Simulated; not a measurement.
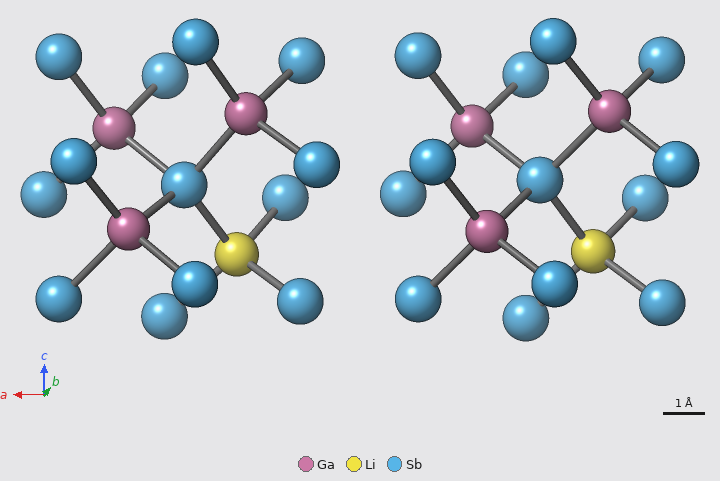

Two geometries of a defect cell of composition Ga₃₁LiSb₃₂ (cell charge −2), drawn at one scale. One is the start of a relaxation, the other its converged end. The picture is a ball-and-stick view of the atoms within 5.0 Å of the atom that moves most (axes of the cell of the calculation (origin shifted)), seen from a free direction.

Computed with DFT, PBEsol, PAW, plane waves. (plane-wave cutoff 420 eV; k-point mesh 1 × 1 × 1; mesh shifted by (0.25, 0.25, 0.25); no spin polarisation; atoms relaxed in a fixed cell; force threshold 0.03 eV/Å; at most 80 steps)

Question: Which of the two is the end point?

Answer: The left one is the relaxed one. A Sb atom moves most: 0.20 Å along [−1 −1 −1]. By element the largest moves are Sb 0.20 Å, Li 0.15 Å, Ga 0.11 Å. The cell stays as it was. Near-neighbour distances that change, for instance: Li–Sb 2.640 → 2.561 Å, Li–Sb 2.613 → 2.561 Å, Li–Sb 2.658 → 2.611 Å, Ga–Sb 2.692 → 2.646 Å. Among the angles between lasting bonds that change: Sb–Ga–Sb 107.5° → 115.4°, Sb–Ga–Sb 109.9° → 115.4°, Sb–Li–Sb 110.1° → 104.9°. Over 4 geometry steps the energy falls by 0.449 eV per cell of the calculation. Largest force component: 0.64 eV/Å at the start, 0.011 eV/Å at the end.

Limits of the set-up: the cell is charged, on a uniform background, and energies carry no finite-size correction.

Cost: the PBEsol relaxation behind this (64 atoms in its input) needed 5.3 s of wall time on one NVIDIA GB200 GPU, with 8 threads of Arm Neoverse V2. The command was `dft run in.yaml --threads 8 --pin off --max-ram 118750MiB --runs-dir r --events-out ev --progress --plain --backend cuda --devices 0, --max-vram 170GiB`. The host was shared, so the time is rough. The program was a development build.
